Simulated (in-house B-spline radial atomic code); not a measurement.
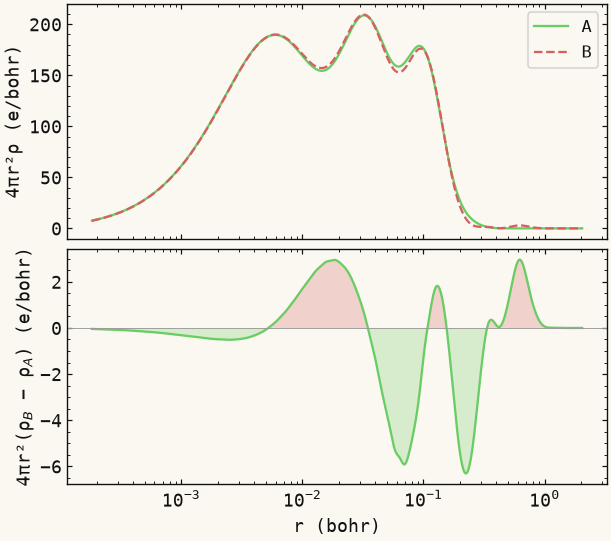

The Mt⁸¹⁺ ion was computed in two configurations: [Ar] 3d9 6p1 (open shells shared over both j by 2j + 1); [Ne] 3s2 3p5 3d10 4s1 (open shells shared over both j by 2j + 1). The calculation used an in-house B-spline radial code at this level: Dirac-Hartree-Fock, average of configuration, Fermi nucleus, basis-set limit.

The plot shows both radial densities and the radial density of run B less that of run A; on the logarithmic r axis, areas aren't charges.

Question: Which run is A and which is B? Where does the charge move?

Answer: A is [Ne] 3s2 3p5 3d10 4s1 (open shells shared over both j by 2j + 1); B is [Ar] 3d9 6p1 (open shells shared over both j by 2j + 1). B holds 0.90 electrons more than A where the difference is positive (most at r = 0.63 bohr) and 0.90 electrons fewer where it is negative (most at r = 0.22 bohr), with no net change. The energy of B less that of A is 3105 eV.

Of two timed runs behind this, the shorter took 0.33 s of wall time and the longer 0.38 s, on one thread (processor not recorded).
